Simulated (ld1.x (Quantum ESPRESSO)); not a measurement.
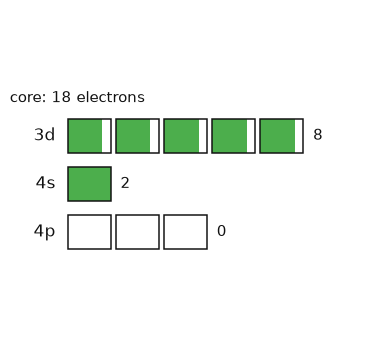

The valence shells of the reference configuration: a box for each of the 2l + 1 orbitals, shaded by the share of the shell that is filled, with the electron count at the right.

# Ni: pseudopotential generation (part 1 of 2)

- system: nickel (Ni, Z = 28), core [Ar], reference valence 3d8 4s2 4p0, valence charge 10.
- method: PAW potential, LDA (PZ), fully relativistic, made with ld1.x (Quantum ESPRESSO) 7.5

The input:
```
 &input
   title='Ni', zed=28., rel=2, dft='PZ', iswitch=3,
   config='[Ar] 3d8 4s2 4p0', rel_dist='average',
   nld=5, rlderiv=3.70, eminld=-3.0, emaxld=5.0, deld=0.02
 /
 &inputp
   pseudotype=3, lpaw=.true., tm=.true., lloc=-2, rcloc=2.30,
   nlcc=.false.,
   which_augfun='BESSEL', rmatch_augfun=1.25,
   file_pseudopw='Ni.UPF', file_wfcaegen='ae.wfc', file_wfcncgen='nc.wfc', file_beta='beta', file_chi='chi', file_wfcusgen='us.wfc'
 /
6
4S  1  0   2.00   0.00  1.25  1.65  0.0
4S  1  0   0.00   1.20  1.25  1.65  0.0
4P  2  1   0.00   0.00  3.20  3.42  0.0
4P  2  1   0.00   2.50  3.20  3.42  0.0
3D  3  2   8.00   0.00  1.35  1.50  0.0
3D  3  2   0.00   0.40  1.35  1.50  0.0
 &test
   configts(1)='3d8 4s2 4p0'
 /
```

Input of the test run:
```
 &input
   title='Ni', zed=28., rel=2, dft='PZ', iswitch=2,
   config='[Ar] 3d8 4s2 4p0', rel_dist='average'
 /
 &test
   file_pseudo='Ni.UPF', nconf=8,
   configts(1)='3d8 4s2 4p0',
   configts(2)='3d8 4s1 4p0',
   configts(3)='3d8 4s0 4p0',
   configts(4)='3d7 4s0 4p0',
   configts(5)='3d8 4s1 4p1',
   configts(6)='3d9 4s1 4p0',
   configts(7)='3d7 4s2 4p0',
   configts(8)='3d6 4s0 4p0'
 /
```

Command:
```bash
ld1.x < Ni.in > Ni.out
```

Log:
```
     Program LD1 v.7.5
     --------------------------- All-electron run ----------------------------

     Ni
     dirac relativistic calculation

     atomic number is 28.00
     dft =PZ   lsd =0 sic =0 latt =0  beta=0.20 tr2=1.0E-14
     Exchange-correlation= PZ
                           (   1   1   0   0   0   0   0)
     mesh =1195 r(mesh) =  98.77016 a.u. xmin = -7.00 dx = 0.01250
     1 Ry =  13.60569312 eV, c = 137.03599908

     n l j   nl                  e(Ry)          e(Ha)          e(eV)
     Spin orbit split results
     1 0 0.5 1S 1( 2.00)      -602.1855      -301.0927     -8193.1507
     2 0 0.5 2S 1( 2.00)       -71.9938       -35.9969      -979.5250
     2 1 0.5 2P 1( 2.00)       -62.8827       -31.4414      -855.5633
     2 1 1.5 2P 1( 4.00)       -61.6008       -30.8004      -838.1212
     3 0 0.5 3S 1( 2.00)        -8.1194        -4.0597      -110.4700
     3 1 0.5 3P 1( 2.00)        -5.3456        -2.6728       -72.7305
     3 1 1.5 3P 1( 4.00)        -5.1823        -2.5912       -70.5093
     3 2 1.5 3D 1( 3.20)        -0.6822        -0.3411        -9.2822
     3 2 2.5 3D 1( 4.80)        -0.6646        -0.3323        -9.0417
     4 0 0.5 4S 1( 2.00)        -0.4311        -0.2156        -5.8656
     4 1 0.5 4P 1( 0.00)        -0.1015        -0.0507        -1.3806
     4 1 1.5 4P 1( 0.00)        -0.0973        -0.0486        -1.3234
     Averaged results
     1 0     1S 1( 2.00)      -602.1855      -301.0927     -8193.1507
     2 0     2S 1( 2.00)       -71.9938       -35.9969      -979.5250
     2 1     2P 1( 6.00)       -62.0281       -31.0140      -843.9353
     3 0     3S 1( 2.00)        -8.1194        -4.0597      -110.4700
     3 1     3P 1( 6.00)        -5.2368        -2.6184       -71.2497
     3 2     3D 1( 8.00)        -0.6716        -0.3358        -9.1379
     4 0     4S 1( 2.00)        -0.4311        -0.2156        -5.8656
     4 1     4P 1( 0.00)        -0.0987        -0.0493        -1.3425

     final scf error:  4.3E-15 reached in  34 iterations

     Etot =   -3036.195636 Ry,   -1518.097818 Ha,  -41309.546079 eV

     Ekin =    3083.987544 Ry,    1541.993772 Ha,   41959.788120 eV
     Encl =   -7299.834414 Ry,   -3649.917207 Ha,  -99319.306890 eV
     Eh   =    1301.144289 Ry,     650.572145 Ha,   17702.969911 eV
     Exc  =    -121.493055 Ry,     -60.746527 Ha,   -1652.997221 eV

     normalization and overlap integrals

     s(1S/1S) =  1.000000  <r> =   0.0542  <r2> =    0.0039  r(max) =   0.0353
     s(2S/2S) =  1.000000  <r> =   0.2452  <r2> =    0.0710  r(max) =   0.2055
     s(2P/2P) =  1.000000  <r> =   0.2133  <r2> =    0.0560  r(max) =   0.1641
     s(2P/2P) =  1.000000  <r> =   0.2166  <r2> =    0.0575  r(max) =   0.1662
     s(3S/3S) =  1.000000  <r> =   0.7414  <r2> =    0.6357  r(max) =   0.6410
     s(3P/3P) =  1.000000  <r> =   0.7725  <r2> =    0.7058  r(max) =   0.6410
     s(3P/3P) =  1.000000  <r> =   0.7828  <r2> =    0.7248  r(max) =   0.6491
     s(3D/3D) =  1.000000  <r> =   1.0065  <r2> =    1.3749  r(max) =   0.6252
     s(3D/3D) =  1.000000  <r> =   1.0144  <r2> =    1.3986  r(max) =   0.6252
     s(4S/4S) =  1.000000  <r> =   2.7827  <r2> =    9.0548  r(max) =   2.2096
     s(4P/4P) =  1.000000  <r> =   4.1702  <r2> =   21.1093  r(max) =   3.0966
     s(4P/4P) =  1.000000  <r> =   4.2362  <r2> =   21.7853  r(max) =   3.1750

     ------------------------ End of All-electron run ------------------------

     --------------------- Generating PAW atomic setup --------------------

      Generating local potential from pseudized AE potential:
      Matching radius rcloc =   2.3000
      Enforcing V''(0)=0 (lloc=-2)

      Local pseudo, rcloc= 2.323 Estimated cut-off energy=     5.88 Ry

      Computing core charge for PAW:

       r > 0.39 : true rho core
       r < 0.39 : rho core = a sin(br)/r    a=  34.31  b=   5.69

      Integrated core pseudo-charge :  10.23

     Fully relativistic calculation: |psi|^2

     Wfc 4S LC norm =  0.99996489 SC norm =  0.00003434 missing  0.00000077
     Speed at rcutus      0.720 a.u.,  v/c =  0.005251,  (v/c)^2 =  0.00002757

     Wfc 4P LC norm =  0.99998469 SC norm =  0.00001525 missing  0.00000007
     Speed at rcutus      0.294 a.u.,  v/c =  0.002147,  (v/c)^2 =  0.00000461

     Wfc 4P LC norm =  0.99998516 SC norm =  0.00001284 missing  0.00000200
     Speed at rcutus      0.295 a.u.,  v/c =  0.002150,  (v/c)^2 =  0.00000462

     Wfc 3D LC norm =  0.99975950 SC norm =  0.00024050 missing  0.00000000
     Speed at rcutus      0.727 a.u.,  v/c =  0.005305,  (v/c)^2 =  0.00002815

     Wfc 3D LC norm =  0.99976193 SC norm =  0.00023803 missing  0.00000005
     Speed at rcutus      0.734 a.u.,  v/c =  0.005359,  (v/c)^2 =  0.00002872
      Wfc-us  4S rcutus= 1.637  Estimated cut-off energy=    44.32 Ry
      Wfc-us  4S rcutus= 1.637  Estimated cut-off energy=    16.64 Ry
      Wfc-us  4P rcutus= 3.380  Estimated cut-off energy=     6.62 Ry
      Wfc-us  4P rcutus= 3.380  Estimated cut-off energy=     6.61 Ry
      Wfc-us  4P rcutus= 3.380  Estimated cut-off energy=     6.43 Ry
      Wfc-us  4P rcutus= 3.380  Estimated cut-off energy=     6.37 Ry
      Wfc-us  3D rcutus= 1.519  Estimated cut-off energy=    50.61 Ry
      Wfc-us  3D rcutus= 1.519  Estimated cut-off energy=    50.58 Ry
      Wfc-us  3D rcutus= 1.519  Estimated cut-off energy=    75.77 Ry
      Wfc-us  3D rcutus= 1.519  Estimated cut-off energy=    74.75 Ry

     Required augmentation: BESSEL   radius:    1.250000
     Suggested rho cutoff for augmentation:  62.64 Ry

     Estimated PAW energy = -180.289750 Ryd

     The PAW screened D coefficients
    -3.26448    -0.76452     0.00000     0.00000     0.00000     0.00000
     0.00000     0.00000     0.00000     0.00000
    -0.76452     0.20227     0.00000     0.00000     0.00000     0.00000
     0.00000     0.00000     0.00000     0.00000
     0.00000     0.00000     0.07024     0.00000     0.05901     0.00000
     0.00000     0.00000     0.00000     0.00000
     0.00000     0.00000     0.00000     0.07163     0.00000     0.06262
     0.00000     0.00000     0.00000     0.00000
     0.00000     0.00000     0.05901     0.00000     0.16039     0.00000
     0.00000     0.00000     0.00000     0.00000
     0.00000     0.00000     0.00000     0.06262     0.00000     0.15953
     0.00000     0.00000     0.00000     0.00000
     0.00000     0.00000     0.00000     0.00000     0.00000     0.00000
    -3.25047     0.00000    -1.82314     0.00000
     0.00000     0.00000     0.00000     0.00000     0.00000     0.00000
     0.00000    -3.23584     0.00000    -1.79890
     0.00000     0.00000     0.00000     0.00000     0.00000     0.00000
    -1.82314     0.00000    -1.17993     0.00000
     0.00000     0.00000     0.00000     0.00000     0.00000     0.00000
     0.00000    -1.79890     0.00000    -1.13495

     The PAW descreened D coefficients (US)
    -3.55745    -0.46773     0.00000     0.00000     0.00000     0.00000
     0.00000     0.00000     0.00000     0.00000
    -0.46773     0.23135     0.00000     0.00000     0.00000     0.00000
     0.00000     0.00000     0.00000     0.00000
     0.00000     0.00000    -0.25519     0.00000    -0.02750     0.00000
     0.00000     0.00000     0.00000     0.00000
     0.00000     0.00000     0.00000    -0.26084     0.00000    -0.06478
     0.00000     0.00000     0.00000     0.00000
     0.00000     0.00000    -0.02750     0.00000     0.11731     0.00000
     0.00000     0.00000     0.00000     0.00000
     0.00000     0.00000     0.00000    -0.06478     0.00000     0.05849
     0.00000     0.00000     0.00000     0.00000
     0.00000     0.00000     0.00000     0.00000     0.00000     0.00000
    -1.66222     0.00000    -0.96307     0.00000
     0.00000     0.00000     0.00000     0.00000     0.00000     0.00000
     0.00000    -1.66056     0.00000    -0.93526
     0.00000     0.00000     0.00000     0.00000     0.00000     0.00000
    -0.96307     0.00000    -0.69780     0.00000
     0.00000     0.00000     0.00000     0.00000     0.00000     0.00000
     0.00000    -0.93526     0.00000    -0.64556

     ------------------- End of pseudopotential generation -------------------

     --------------------------- All-electron run ----------------------------

     Ni
     dirac relativistic calculation

     atomic number is 28.00
     dft = SLA  PZ   NOGX NOGC   lsd =0 sic =0 latt =0  beta=0.20 tr2=1.0E-14
     Exchange-correlation=  SLA  PZ   NOGX NOGC
                           (   1   1   0   0   0   0   0)
     mesh =1195 r(mesh) =  98.77016 a.u. xmin = -7.00 dx = 0.01250
     1 Ry =  13.60569312 eV, c = 137.03599908

     n l j   nl                  e(Ry)          e(Ha)          e(eV)
     Spin orbit split results
     1 0 0.5 1S 1( 2.00)      -602.1855      -301.0927     -8193.1507
     2 0 0.5 2S 1( 2.00)       -71.9938       -35.9969      -979.5250
     2 1 0.5 2P 1( 2.00)       -62.8827       -31.4414      -855.5633
     2 1 1.5 2P 1( 4.00)       -61.6008       -30.8004      -838.1212
     3 0 0.5 3S 1( 2.00)        -8.1194        -4.0597      -110.4700
     3 1 0.5 3P 1( 2.00)        -5.3456        -2.6728       -72.7305
     3 1 1.5 3P 1( 4.00)        -5.1823        -2.5912       -70.5093
     3 2 1.5 3D 1( 3.20)        -0.6822        -0.3411        -9.2822
     3 2 2.5 3D 1( 4.80)        -0.6646        -0.3323        -9.0417
     4 0 0.5 4S 1( 2.00)        -0.4311        -0.2156        -5.8656
     4 1 0.5 4P 1( 0.00)        -0.1015        -0.0507        -1.3806
     4 1 1.5 4P 1( 0.00)        -0.0973        -0.0486        -1.3234
     Averaged results
     1 0     1S 1( 2.00)      -602.1855      -301.0927     -8193.1507
     2 0     2S 1( 2.00)       -71.9938       -35.9969      -979.5250
     2 1     2P 1( 6.00)       -62.0281       -31.0140      -843.9353
     3 0     3S 1( 2.00)        -8.1194        -4.0597      -110.4700
     3 1     3P 1( 6.00)        -5.2368        -2.6184       -71.2497
     3 2     3D 1( 8.00)        -0.6716        -0.3358        -9.1379
     4 0     4S 1( 2.00)        -0.4311        -0.2156        -5.8656
     4 1     4P 1( 0.00)        -0.0987        -0.0493        -1.3425

     final scf error:  4.3E-15 reached in  34 iterations

     Etot =   -3036.195636 Ry,   -1518.097818 Ha,  -41309.546079 eV

     Ekin =    3083.987544 Ry,    1541.993772 Ha,   41959.788120 eV
     Encl =   -7299.834414 Ry,   -3649.917207 Ha,  -99319.306890 eV
     Eh   =    1301.144289 Ry,     650.572145 Ha,   17702.969911 eV
     Exc  =    -121.493055 Ry,     -60.746527 Ha,   -1652.997221 eV

     normalization and overlap integrals

     s(1S/1S) =  1.000000  <r> =   0.0542  <r2> =    0.0039  r(max) =   0.0353
     s(2S/2S) =  1.000000  <r> =   0.2452  <r2> =    0.0710  r(max) =   0.2055
     s(2P/2P) =  1.000000  <r> =   0.2133  <r2> =    0.0560  r(max) =   0.1641
     s(2P/2P) =  1.000000  <r> =   0.2166  <r2> =    0.0575  r(max) =   0.1662
     s(3S/3S) =  1.000000  <r> =   0.7414  <r2> =    0.6357  r(max) =   0.6410
     s(3P/3P) =  1.000000  <r> =   0.7725  <r2> =    0.7058  r(max) =   0.6410
     s(3P/3P) =  1.000000  <r> =   0.7828  <r2> =    0.7248  r(max) =   0.6491
     s(3D/3D) =  1.000000  <r> =   1.0065  <r2> =    1.3749  r(max) =   0.6252
     s(3D/3D) =  1.000000  <r> =   1.0144  <r2> =    1.3986  r(max) =   0.6252
     s(4S/4S) =  1.000000  <r> =   2.7827  <r2> =    9.0548  r(max) =   2.2096
     s(4P/4P) =  1.000000  <r> =   4.1702  <r2> =   21.1093  r(max) =   3.0966
     s(4P/4P) =  1.000000  <r> =   4.2362  <r2> =   21.7853  r(max) =   3.1750

     ------------------------ End of All-electron run ------------------------

     Computing logarithmic derivative in   3.71198

       Warning: n=1, l=0 expected 0 nodes, found 1
       Setting wfc to zero for this iteration
       (This warning will only be printed once per wavefunction)

       Zero norm: self consistency problem; state:  3 (l=  0, j=0.5)

       Warning: n=3, l=2 expected 0 nodes, found 1
       Setting wfc to zero for this iteration
       (This warning will only be printed once per wavefunction)

       Zero norm: self consistency problem; state:  1 (l=  2, j=1.5)
       Zero norm: self consistency problem; state:  2 (l=  2, j=2.5)
       Zero norm: self consistency problem; state:  3 (l=  0, j=0.5)
     Computing logarithmic derivative in   3.71198
     Computing the partial wave expansion
     R is outside the sphere for l=    0 j= 0.50
     R is outside the sphere for l=    0 j= 0.50
     R is outside the sphere for l=    1 j= 0.50
     R is outside the sphere for l=    1 j= 0.50
     R is outside the sphere for l=    1 j= 1.50
     R is outside the sphere for l=    1 j= 1.50
     R is outside the sphere for l=    2 j= 1.50
     R is outside the sphere for l=    2 j= 1.50
     R is outside the sphere for l=    2 j= 2.50
     R is outside the sphere for l=    2 j= 2.50

     ---------------------- Testing the pseudopotential ----------------------

     Ni
     dirac relativistic calculation

     atomic number is 28.00   valence charge is 10.00
     dft = SLA  PZ   NOGX NOGC   lsd =0 sic =0 latt =0  beta=0.20 tr2=1.0E-14
     mesh =1195 r(mesh) =  98.77016 xmin = -7.00 dx = 0.01250

     n l  j  nl             e AE (Ry)       e PS (Ry)    De AE-PS (Ry)
     3 2 1.5 3D   1( 3.20)       -0.68223       -0.66269       -0.01954  !
     3 2 2.5 3D   1( 4.80)       -0.66455       -0.64503       -0.01952  !
     1 0 0.5 4S   1( 2.00)       -0.43111       -0.43267        0.00156
     2 1 0.5 4P   1( 0.00)       -0.10147       -0.10356        0.00209
     2 1 1.5 4P   1( 0.00)       -0.09727       -0.09960        0.00234

     eps = 3.0E-15  iter = 42

     Etot =   -3036.195636 Ry,   -1518.097818 Ha,  -41309.546079 eV
     Etotps =  -180.319974 Ry,     -90.159987 Ha,   -2453.378230 eV

     Ekin =     146.801528 Ry,      73.400764 Ha,    1997.336534 eV
     Encl =    -280.452467 Ry,    -140.226233 Ha,   -3815.750195 eV
     Ehrt =      74.765867 Ry,      37.382933 Ha,    1017.241439 eV
     Ecxc =    -121.434902 Ry,     -60.717451 Ha,   -1652.206008 eV

     ---------------------- End of pseudopotential test ----------------------
```

(Continued in part 2.) Outcome of the run: generated, with a spurious state above the valence levels; the pseudo-atom misses its reference levels by up to 0.27 eV (3d); ld1.x warns of wrong node counts.

The calculation behind this took 3.2 s of wall time on one thread (processor not recorded).
